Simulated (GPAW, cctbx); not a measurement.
# How the cutoff changes the density of GaN

GaN in the hexagonal space group P6₃mc, with a = 3.257 Å and c = 5.292 Å. Three structure factors of the conventional cell, by PBE in GPAW, with cutoffs from 250 eV to 750 eV on a 7 × 7 × 4 mesh. The geometry is the one relaxed with PBE.

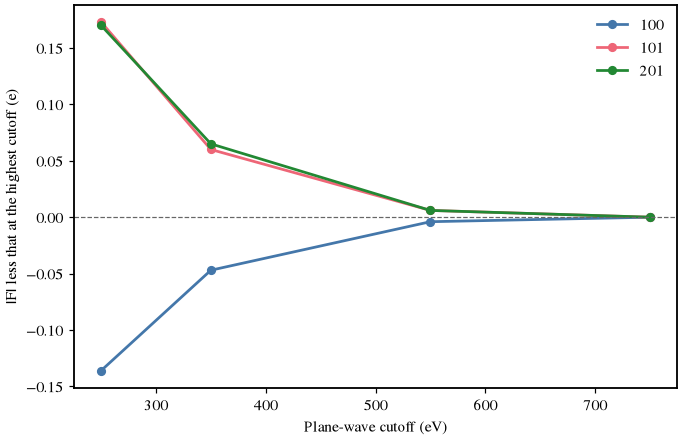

At 250 eV the worst of the three is off by 0.173 e from the last run. From 550 eV on, all three stay within 0.01 e of it. Bonding changes these structure factors by 0.38, 0.37 and 0.17 e, against which the error of the coarsest run isn't small.

Values given without a source come from calculations.

Run times and hardware (GaN), on shared hosts:

| program | run | level | atoms | k-mesh | cutoff | hardware | runs | wall time |
| --- | --- | --- | --- | --- | --- | --- | --- | --- |
| GPAW | SCF and density | PBE | 4 | 7×7×4 | 550 eV | 4 MPI ranks of Arm Neoverse N1 | 1 | 9.9 s |
| cctbx | structure factors | – | – | – | – | 1 thread of Arm Neoverse N1 | 4 | 0.41 to 0.48 s each |
| GPAW | SCF and density | PBE | 4 | 7×7×4 | 250 eV | 4 MPI ranks of Arm Neoverse N1 | 1 | 6.1 s |
| GPAW | SCF and density | PBE | 4 | 7×7×4 | 350 eV | 4 MPI ranks of Arm Neoverse N1 | 1 | 7.5 s |
| GPAW | SCF and density | PBE | 4 | 7×7×4 | 750 eV | 4 MPI ranks of Arm Neoverse N1 | 1 | 14 s |

Each time is that of one step. Some steps read the files of earlier runs, which need not all be listed here.
